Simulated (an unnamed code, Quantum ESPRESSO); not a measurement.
# Work function of V(100), 5 layers, one monolayer of Sn on bridge sites, part 3 of 6

Wanted: work functions and the surface dipole of V(100), 5 layers, one monolayer of Sn on bridge sites at several levels, with their cost.

Quantum ESPRESSO 7.5; plane-wave DFT, PBE, GBRV ultrasoft pseudopotentials; geometry and cross-check by the unnamed code with PAW datasets.

So far. Step 4 (Electrostatic potential): The vacuum is flat to 0.6 meV/Å, so its level is well defined. Inside the slab the curve depends on the local part of the pseudopotentials; only the vacuum level has a meaning of its own. Step 5 (Macroscopic average): Where the running mean is not flat inside, average.x's window, rounded to the grid, doesn't match the spacings there.

### Step 6. Density by pp.x

The density shows how far the electrons spill into the vacuum.

Input file rho.in:

```
&inputpp
  prefix = 'scf'
  outdir = './out'
  filplot = 'rho.dat'
  plot_num = 0
/
```

The run is started by

```
> OMP_NUM_THREADS=1 mpirun -n 4 pp.x -in rho.in > rho.out
```

What it wrote:

```text
[banner, memory and clock lines left out]
Program POST-PROC v.7.5 starts

          URL

     ./out/scf.save/

     IMPORTANT: XC functional enforced from input :
     Exchange-correlation= PBE
                           (   1   4   3   4   0   0   0)
     Any further DFT definition will be discarded
     Please, verify this is what you really want

     Check: negative core charge=   -0.000003

     negative rho (up, down):  6.682E-03 0.000E+00

     Adding external electric field

     Computed dipole along edir(3) :
        Dipole               -0.0587 Ry au,         -0.1492 Debye
        Dipole field         -0.0005 Ry au,

        Potential amp.        0.0435 Ry
        Total length         45.4260 bohr

     Calling punch_plot, plot_num =   0
     Writing data to file  rho.dat
     Message from routine chdens:
     namelist plot not found or invalid, exiting
```

Hardware: 4 MPI ranks of Arm Neoverse V2, shared host.

Numbers from this step:

```
electrons by integration : 79.00 e
```

The valence density, planar mean oscillates, so the rows of the table below give means over windows of 2 Å about each position, cut where the curve ends. Its maxima inside the range that stand out by 2 % of the span (Å: e/Å³): 8.3: 1.37, 9.7: 1.39, 11.2: 1.39, 13.0: 1.41, 14.1: 1.40, 16.7: 1.36. Its minima: 9.0: 0.421, 10.5: 0.412, 12.1: 0.416, 13.4: 0.589, 15.3: 0.139.

Mean over planes. The valence density, planar mean by z; means over each step:

```csv
z (Å),"valence density, planar mean (e/Å³)"
2,2.6e-6
4,1.8e-4
6,0.0111
8,0.687
10,0.872
12,1.05
14,0.915
16,0.604
18,0.189
20,0.00120
22,7.1e-6
```

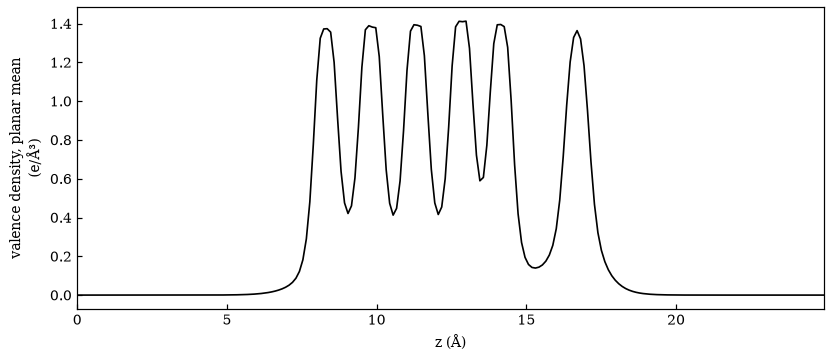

Valence density, planar mean, plotted against z.

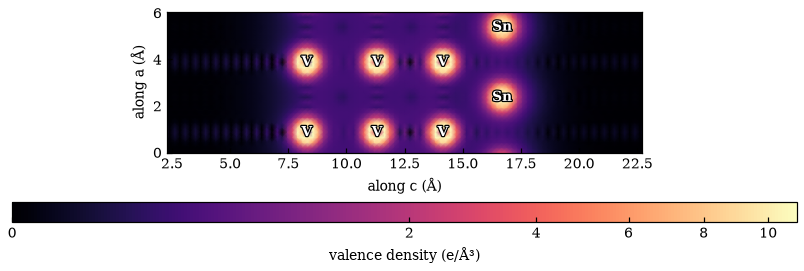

Valence density in the ca plane at fractional y = 0.000, with atoms of V and Sn within 0.2 Å of it. It is the smooth field of the valence electrons, not physical close to the nuclei. The map starts off the cell's origin, so that atoms lie inside it. The colour scale is stretched toward low values. The far vacuum is left out of the map.

The density integrates to 79.000 electrons, as the 79 of the input ask.

### Step 7. Projections on atomic orbitals

Projections on atomic orbitals tell which layers and orbitals hold the states near the zero of energy.

Input file pdos.in:

```
&projwfc
  prefix = 'scf'
  outdir = './out'
  filpdos = 'pdos'
  Emin = -4.106
  Emax = 7.894
  DeltaE = 0.1
  ngauss = 0
  degauss = 0.01
/
```

The run is started by

```
> OMP_NUM_THREADS=1 mpirun -n 4 projwfc.x -in pdos.in > pdos.out
```

What it wrote:

```text
[banner, memory and clock lines left out]
Program PROJWFC v.7.5 starts

          URL

     ./out/scf.save/

     IMPORTANT: XC functional enforced from input :
     Exchange-correlation= PBE
                           (   1   4   3   4   0   0   0)
     Any further DFT definition will be discarded
     Please, verify this is what you really want

     Check: negative core charge=   -0.000003

     negative rho (up, down):  6.682E-03 0.000E+00

     Adding external electric field

     Computed dipole along edir(3) :
        Dipole               -0.0587 Ry au,         -0.1492 Debye
        Dipole field         -0.0005 Ry au,

        Potential amp.        0.0435 Ry
        Total length         45.4260 bohr

     Gaussian broadening (read from input): ngauss,degauss=   0    0.010000

     Calling projwave ....
     one sub-group per band group will be used

     linear algebra parallelized on   4 procs

  Problem Sizes
  natomwfc =           59
  nx       =           30
  nbnd     =           48
  nkstot   =           34
  npwx     =         1698
  nkb      =          108

     Atomic states used for projection
     (read from pseudopotential files):

     state #   1: atom   1 (V  ), wfc  1 (l=0 m= 1)
     state #   2: atom   1 (V  ), wfc  2 (l=1 m= 1)
     state #   3: atom   1 (V  ), wfc  2 (l=1 m= 2)
     state #   4: atom   1 (V  ), wfc  2 (l=1 m= 3)
     state #   5: atom   1 (V  ), wfc  3 (l=0 m= 1)
     state #   6: atom   1 (V  ), wfc  4 (l=2 m= 1)
     state #   7: atom   1 (V  ), wfc  4 (l=2 m= 2)
     state #   8: atom   1 (V  ), wfc  4 (l=2 m= 3)
     state #   9: atom   1 (V  ), wfc  4 (l=2 m= 4)
     state #  10: atom   1 (V  ), wfc  4 (l=2 m= 5)
     state #  11: atom   2 (V  ), wfc  1 (l=0 m= 1)
     state #  12: atom   2 (V  ), wfc  2 (l=1 m= 1)
     state #  13: atom   2 (V  ), wfc  2 (l=1 m= 2)
     state #  14: atom   2 (V  ), wfc  2 (l=1 m= 3)
     state #  15: atom   2 (V  ), wfc  3 (l=0 m= 1)
     state #  16: atom   2 (V  ), wfc  4 (l=2 m= 1)
     state #  17: atom   2 (V  ), wfc  4 (l=2 m= 2)
     state #  18: atom   2 (V  ), wfc  4 (l=2 m= 3)
     state #  19: atom   2 (V  ), wfc  4 (l=2 m= 4)
     state #  20: atom   2 (V  ), wfc  4 (l=2 m= 5)
     state #  21: atom   3 (V  ), wfc  1 (l=0 m= 1)
     state #  22: atom   3 (V  ), wfc  2 (l=1 m= 1)
     state #  23: atom   3 (V  ), wfc  2 (l=1 m= 2)
     state #  24: atom   3 (V  ), wfc  2 (l=1 m= 3)
     state #  25: atom   3 (V  ), wfc  3 (l=0 m= 1)
     state #  26: atom   3 (V  ), wfc  4 (l=2 m= 1)
     state #  27: atom   3 (V  ), wfc  4 (l=2 m= 2)
     state #  28: atom   3 (V  ), wfc  4 (l=2 m= 3)
     state #  29: atom   3 (V  ), wfc  4 (l=2 m= 4)
     state #  30: atom   3 (V  ), wfc  4 (l=2 m= 5)
     state #  31: atom   4 (V  ), wfc  1 (l=0 m= 1)
     state #  32: atom   4 (V  ), wfc  2 (l=1 m= 1)
     state #  33: atom   4 (V  ), wfc  2 (l=1 m= 2)
     state #  34: atom   4 (V  ), wfc  2 (l=1 m= 3)
     state #  35: atom   4 (V  ), wfc  3 (l=0 m= 1)
     state #  36: atom   4 (V  ), wfc  4 (l=2 m= 1)
     state #  37: atom   4 (V  ), wfc  4 (l=2 m= 2)
     state #  38: atom   4 (V  ), wfc  4 (l=2 m= 3)
     state #  39: atom   4 (V  ), wfc  4 (l=2 m= 4)
     state #  40: atom   4 (V  ), wfc  4 (l=2 m= 5)
     state #  41: atom   5 (V  ), wfc  1 (l=0 m= 1)
     state #  42: atom   5 (V  ), wfc  2 (l=1 m= 1)
     state #  43: atom   5 (V  ), wfc  2 (l=1 m= 2)
     state #  44: atom   5 (V  ), wfc  2 (l=1 m= 3)
     state #  45: atom   5 (V  ), wfc  3 (l=0 m= 1)
     state #  46: atom   5 (V  ), wfc  4 (l=2 m= 1)
     state #  47: atom   5 (V  ), wfc  4 (l=2 m= 2)
     state #  48: atom   5 (V  ), wfc  4 (l=2 m= 3)
     state #  49: atom   5 (V  ), wfc  4 (l=2 m= 4)
     state #  50: atom   5 (V  ), wfc  4 (l=2 m= 5)
     state #  51: atom   6 (Sn ), wfc  1 (l=2 m= 1)
     state #  52: atom   6 (Sn ), wfc  1 (l=2 m= 2)
     state #  53: atom   6 (Sn ), wfc  1 (l=2 m= 3)
     state #  54: atom   6 (Sn ), wfc  1 (l=2 m= 4)
     state #  55: atom   6 (Sn ), wfc  1 (l=2 m= 5)
     state #  56: atom   6 (Sn ), wfc  2 (l=0 m= 1)
     state #  57: atom   6 (Sn ), wfc  3 (l=1 m= 1)
     state #  58: atom   6 (Sn ), wfc  3 (l=1 m= 2)
     state #  59: atom   6 (Sn ), wfc  3 (l=1 m= 3)

[... projections of each state ...]
Lowdin Charges:

     Atom #   1: total charge =  12.8694, s =  2.9297,
     Atom #   1: total charge =  12.8694, p =  5.9924, pz=  1.9972, px=  1.9976, py=  1.9976,
     Atom #   1: total charge =  12.8694, d =  3.9474, dz2=  0.7975, dxz=  0.7683, dyz=  0.7764, dx2-y2=  0.7906, dxy=  0.8147,
     Atom #   2: total charge =  12.8543, s =  2.8363,
     Atom #   2: total charge =  12.8543, p =  5.9928, pz=  1.9974, px=  1.9977, py=  1.9977,
     Atom #   2: total charge =  12.8543, d =  4.0252, dz2=  0.7031, dxz=  0.8924, dyz=  0.8931, dx2-y2=  0.6662, dxy=  0.8704,
     Atom #   3: total charge =  12.8162, s =  2.8107,
     Atom #   3: total charge =  12.8162, p =  5.9926, pz=  1.9977, px=  1.9974, py=  1.9975,
     Atom #   3: total charge =  12.8162, d =  4.0129, dz2=  0.6976, dxz=  0.8441, dyz=  0.8429, dx2-y2=  0.7604, dxy=  0.8679,
     Atom #   4: total charge =  12.8905, s =  2.8105,
     Atom #   4: total charge =  12.8905, p =  5.9891, pz=  1.9960, px=  1.9968, py=  1.9964,
     Atom #   4: total charge =  12.8905, d =  4.0908, dz2=  0.6803, dxz=  0.8921, dyz=  0.9123, dx2-y2=  0.6686, dxy=  0.9376,
     Atom #   5: total charge =  12.7789, s =  2.7835,
     Atom #   5: total charge =  12.7789, p =  5.9910, pz=  1.9971, px=  1.9971, py=  1.9968,
     Atom #   5: total charge =  12.7789, d =  4.0044, dz2=  0.8912, dxz=  0.7725, dyz=  0.7023, dx2-y2=  0.7877, dxy=  0.8507,
     Atom #   6: total charge =  14.0833, s =  1.6046,
     Atom #   6: total charge =  14.0833, p =  2.4851, pz=  0.9195, px=  0.7892, py=  0.7764,
     Atom #   6: total charge =  14.0833, d =  9.9936, dz2=  1.9985, dxz=  1.9988, dyz=  1.9996, dx2-y2=  1.9972, dxy=  1.9994,
     Spilling Parameter:   0.0090
```

Read from the output:

- spilling of the projection: 0.009

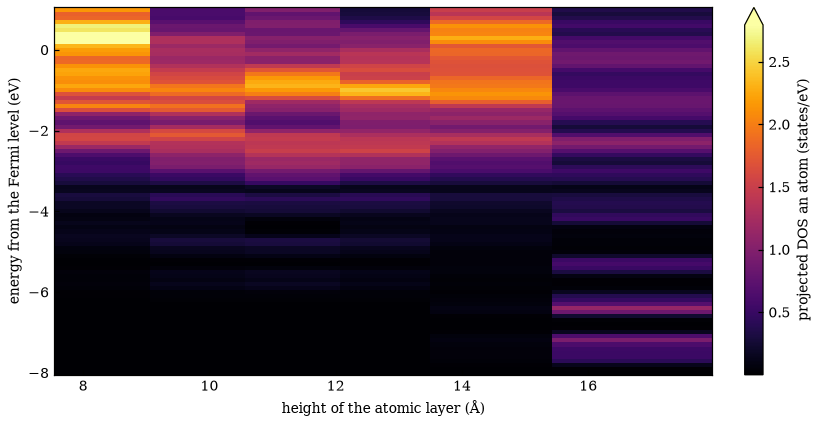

Projected DOS an atom over height of the atomic layer and energy from the Fermi level. Columns are the atomic layers from the bottom up.

The atomic orbitals miss 0.9 % of the occupied states; for empty states the projections can miss much more.

### Step 8. Ground state: open boundaries by the effective screening medium

Open boundaries by another road: assume_isolated = 'esm' with bc1, the slab centred on z = 0.

Input file esm.in:

```
&control
  prefix = 'esm'
  outdir = './out'
  pseudo_dir = './pseudo'
  calculation = 'scf'
  tprnfor = .true.
/
&system
  ibrav = 0
  nat = 6
  ntyp = 2
  ecutwfc = 40
  ecutrho = 200
  occupations = 'smearing'
  smearing = 'mv'
  degauss = 0.02
  assume_isolated = 'esm'
  esm_bc = 'bc1'
/
&electrons
  conv_thr = 1e-07
  mixing_beta = 0.4
  electron_maxstep = 120
  mixing_mode = 'local-TF'
/
ATOMIC_SPECIES
  V   50.9415  v_pbe_v1.4.uspp.F.UPF
  Sn  118.7100  sn_pbe_v1.4.uspp.F.UPF
CELL_PARAMETERS angstrom
  3.02000000000000 0.00000000000000 0.00000000000000
  0.00000000000000 3.02000000000000 0.00000000000000
  0.00000000000000 0.00000000000000 25.04000000000000
ATOMIC_POSITIONS crystal
  V   0.000000000000 0.000000000000 -0.167485857749
  V   0.500000000000 0.500000000000 -0.107182343449
  V   0.000000000000 0.000000000000 -0.046878829049
  V   0.500000000000 0.500000000000 0.013183636974
  V   0.000000000000 0.000000000000 0.066157308379
  Sn  0.500000000000 0.000000000000 0.167485857749
K_POINTS automatic
  8 8 1 0 0 0
```

The run is started by

```
> OMP_NUM_THREADS=1 mpirun -n 4 pw.x -nk 4 -in esm.in > esm.out
```

What it wrote:

```text
[banner, memory and clock lines left out]
Program PWSCF v.7.5 starts

          URL

     Message from routine setup:
     using ibrav=0 with symmetry is DISCOURAGED, use correct ibrav instead

     G-vector sticks info

     bravais-lattice index     =            0
     lattice parameter (alat)  =       5.7070  a.u.
     unit-cell volume          =    1541.1496 (a.u.)^3
     number of atoms/cell      =            6
     number of atomic types    =            2
     number of electrons       =        79.00
     number of Kohn-Sham states=           48
     kinetic-energy cutoff     =      40.0000  Ry
     charge density cutoff     =     200.0000  Ry
     scf convergence threshold =      1.0E-07
     mixing beta               =       0.4000
     number of iterations used =            8  local-TF  mixing
     Exchange-correlation=  SLA  PW   PBX  PBC
                           (   1   4   3   4   0   0   0)

     Effective Screening Medium Method
     Boundary Conditions: Vacuum-Slab-Vacuum
     total charge in unit cell        =   0.0000
     grid points for fit at edges     =        4

     celldm(1)=   5.706973  celldm(2)=   0.000000  celldm(3)=   0.000000
     celldm(4)=   0.000000  celldm(5)=   0.000000  celldm(6)=   0.000000

     crystal axes: (cart. coord. in units of alat)
               a(1) = (   1.000000   0.000000   0.000000 )
               a(2) = (   0.000000   1.000000   0.000000 )
               a(3) = (   0.000000   0.000000   8.291391 )

     reciprocal axes: (cart. coord. in units 2 pi/alat)
               b(1) = (  1.000000  0.000000  0.000000 )
               b(2) = (  0.000000  1.000000  0.000000 )
               b(3) = (  0.000000  0.000000  0.120607 )

     PseudoPot. # 1 for V  read from file:
     ./pseudo/v_pbe_v1.4.uspp.F.UPF
     Pseudo is Ultrasoft + core correction, Zval = 13.0
     Generated by new atomic code, or converted to UPF format
     Using radial grid of  853 points,  6 beta functions with:
                l(1) =   0
                l(2) =   0
                l(3) =   1
                l(4) =   1
                l(5) =   2
                l(6) =   2
     Q(r) pseudized with  8 coefficients,  rinner =    1.100   1.100   1.100
                                                       1.100   1.100

     PseudoPot. # 2 for Sn read from file:
     ./pseudo/sn_pbe_v1.4.uspp.F.UPF
     Pseudo is Ultrasoft + core correction, Zval = 14.0
     Generated by new atomic code, or converted to UPF format
     Using radial grid of  891 points,  6 beta functions with:
                l(1) =   0
                l(2) =   0
                l(3) =   1
                l(4) =   1
                l(5) =   2
                l(6) =   2
     Q(r) pseudized with  8 coefficients,  rinner =    1.350   1.350   1.350
                                                       1.350   1.350

[...]
total energy              =    -883.42571407 Ry
     estimated scf accuracy    <      24.98660370 Ry

     iteration #112     ecut=    40.00 Ry     beta= 0.40
     Davidson diagonalization with overlap
     ethr =  1.00E-02,  avg # of iterations =  3.2

     negative rho (up, down):  1.875E-02 0.000E+00

     total energy              =    -885.50432256 Ry
     estimated scf accuracy    <       9.38431038 Ry

     iteration #113     ecut=    40.00 Ry     beta= 0.40
     Davidson diagonalization with overlap
     ethr =  1.00E-02,  avg # of iterations =  3.8

     negative rho (up, down):  3.388E-02 0.000E+00

     total energy              =    -886.60298185 Ry
     estimated scf accuracy    <      10.47817000 Ry

     iteration #114     ecut=    40.00 Ry     beta= 0.40
     Davidson diagonalization with overlap
     ethr =  1.00E-02,  avg # of iterations =  3.6

     negative rho (up, down):  1.544E-02 0.000E+00

     total energy              =    -885.50888442 Ry
     estimated scf accuracy    <      17.71250869 Ry

     iteration #115     ecut=    40.00 Ry     beta= 0.40
     Davidson diagonalization with overlap
     ethr =  1.00E-02,  avg # of iterations =  1.7

     negative rho (up, down):  1.195E-02 0.000E+00

     total energy              =    -885.77847991 Ry
     estimated scf accuracy    <      12.19066369 Ry

     iteration #116     ecut=    40.00 Ry     beta= 0.40
     Davidson diagonalization with overlap
     ethr =  1.00E-02,  avg # of iterations =  1.0

     negative rho (up, down):  2.262E-02 0.000E+00

     total energy              =    -884.48173269 Ry
     estimated scf accuracy    <       9.87283782 Ry

     iteration #117     ecut=    40.00 Ry     beta= 0.40
     Davidson diagonalization with overlap
     ethr =  1.00E-02,  avg # of iterations =  1.3

     negative rho (up, down):  6.640E-02 0.000E+00

     total energy              =    -885.75846663 Ry
     estimated scf accuracy    <      35.72398562 Ry

     iteration #118     ecut=    40.00 Ry     beta= 0.40
     Davidson diagonalization with overlap
     ethr =  1.00E-02,  avg # of iterations =  1.4

     negative rho (up, down):  6.021E-02 0.000E+00

     total energy              =    -885.57013091 Ry
     estimated scf accuracy    <      71.09941551 Ry

     iteration #119     ecut=    40.00 Ry     beta= 0.40
     Davidson diagonalization with overlap
     ethr =  1.00E-02,  avg # of iterations =  1.2

     negative rho (up, down):  7.108E-02 0.000E+00

     total energy              =    -886.46513971 Ry
     estimated scf accuracy    <      38.96127413 Ry

     iteration #120     ecut=    40.00 Ry     beta= 0.40
     Davidson diagonalization with overlap
     ethr =  1.00E-02,  avg # of iterations =  1.1

     negative rho (up, down):  2.439E-02 0.000E+00

     total energy              =    -886.30840670 Ry
     estimated scf accuracy    <      47.46468489 Ry

     End of self-consistent calculation

     convergence NOT achieved after 120 iterations: stopping

     XML data file, charge density

Note: The following floating-point exceptions are signalling: IEEE_DIVIDE_BY_ZERO IEEE_UNDERFLOW_FLAG
Note: The following floating-point exceptions are signalling: IEEE_DIVIDE_BY_ZERO IEEE_UNDERFLOW_FLAG
Note: The following floating-point exceptions are signalling: IEEE_DIVIDE_BY_ZERO IEEE_UNDERFLOW_FLAG
Note: The following floating-point exceptions are signalling: IEEE_DIVIDE_BY_ZERO IEEE_UNDERFLOW_FLAG
```

The run ended without convergence. The estimated SCF accuracy went from 4.5e+03 Ry in the first cycle kept to 9.38 Ry at best and 47.5 Ry in the last.

More iterations help only where the error still falls; otherwise the mixing, the start or the set-up has to change.

(Continued in part 4 of 6.)

[Logs are printed without paths, hosts, clocks, repeated set-up lines and the standing remarks that a program may print on its own settings, such as how far it seeks lower states.]

[Hosts, paths, dates, database ids (printed as entryN), source tags and the programs' standing remarks are cut or masked in the printed files.]

[Maps of the electrostatic potential energy from the unnamed code leave out the sawtooth potential of an applied field or a dipole correction, so their vacuum need not be flat; planar profiles and work functions include it.]
